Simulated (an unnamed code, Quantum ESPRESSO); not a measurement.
# 1T-HfS2, 1 layer, rectangular cell: the energy at a withheld member of a series

Method. Quantum ESPRESSO 7.5, PBE, GBRV ultrasoft. Cell and atoms are first relaxed; each strained cell is then held, the other axis too, and the atoms relax in it. A periodic run with 15 Å of vacuum in the starting cell gives the vacuum levels, and bands follow along a path. The series steps strain along the second axis. Energies count from the lowest.

```tsv
strain along the second axis	energy (eV)
-4 %	0.0935
-3 %	0.0512
-2 %	0.0217
-1 %	0.0050
0 %	0.0000
1 %	0.0067
2 %	0.0245
3 %	0.0530
```

To predict: What is the energy at 4 %?

**Worked estimate.** The rows at 2 % and 3 % give a slope of (0.0530 − (0.0245))/(3 − (2)) = 0.0285, so a straight line gives 0.0815 eV. A parabola through these and the row at 1 % gives 0.0922 eV.

**The withheld run.** 0.0911 eV. The line misses by −0.0096 and the parabola by +0.0011 eV. The parabola does better.

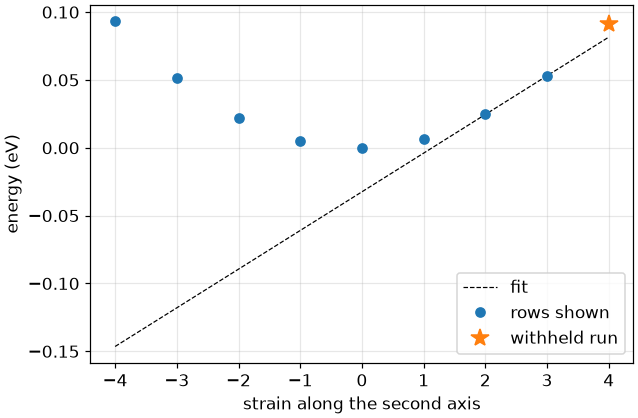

The rows shown, the fit and the withheld run.

**Limits.** Semilocal gaps are too small; the 1×1 cell can't ripple over many cells under compression as a free sheet would. No spin-orbit coupling.

Measured cost of this study's runs, whether or not they are used above (PBE, HfS2, 6 atoms), all on 4 MPI ranks of Arm Neoverse V1, shared host:

| program | run | k-mesh | cutoff | runs | wall time |
| --- | --- | --- | --- | --- | --- |
| Quantum ESPRESSO's pw.x | relaxation of atoms | 8×4×1 | 50 Ry | 9 | 80 s to 9.4 min each |
| Quantum ESPRESSO's pw.x | SCF | 8×4×1 | 40 Ry | 9 | 51 to 70 s each |
| Quantum ESPRESSO's pp.x | post-processing | – | – | 9 | 1.4 to 1.6 s each |
| Quantum ESPRESSO's pw.x | bands at fixed density | – | 40 Ry | 9 | 84 s to 1.7 min each |

Each time is that of one step. Some steps read the files of earlier runs, which need not all be listed here.

[Logs are printed without paths, hosts, clocks, repeated set-up lines and the standing remarks that a program may print on its own settings, such as how far it seeks lower states.]
